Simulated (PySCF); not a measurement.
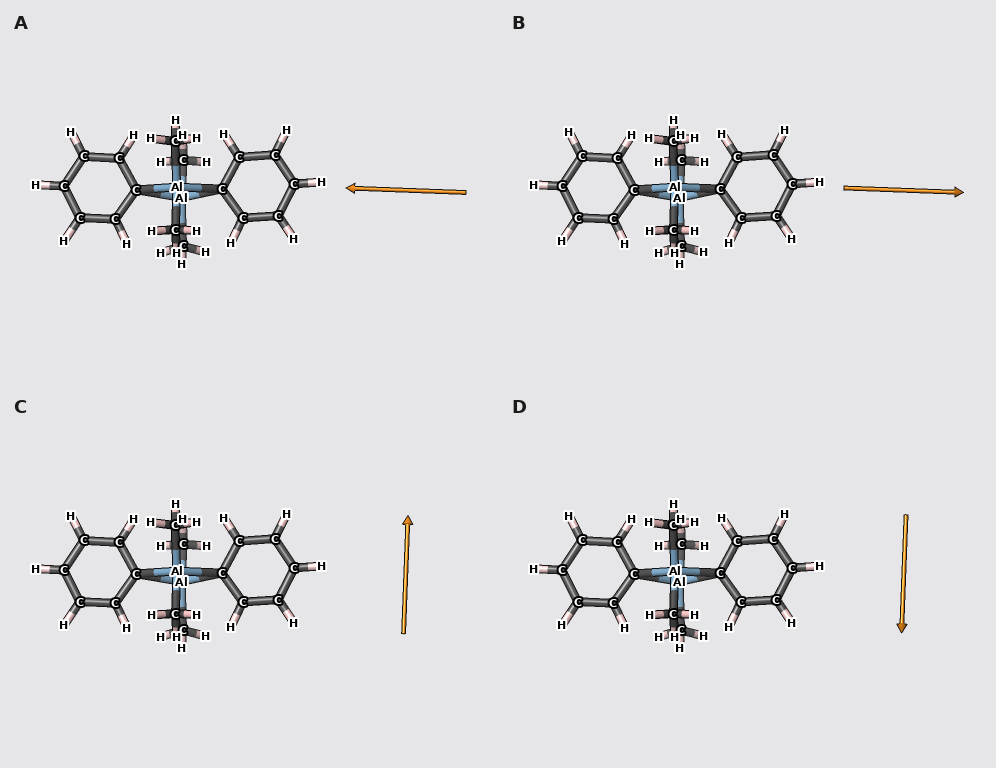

The same molecule four times, each with an arrow. The computed structure is the end point of a PBE0-D3(BJ)/def2-SVP optimisation. No frequency run is at hand to confirm it as a minimum. Method: PBE0/pcSseg-1 (pcSseg-2 on Al), gas phase (PySCF 2.14.0).

**Which arrow points along the dipole moment, from the negative to the positive end?**

C. The dipole moment is 0.36 D.

The PBE0/pcSseg-1 Al:pcSseg-2 NMR shielding run behind this (40 atoms in its input) took 3 min of wall time on 2 threads of Intel Xeon 6975P-C, with a peak memory of 4.8 GiB. The host was shared, so the time is rough.
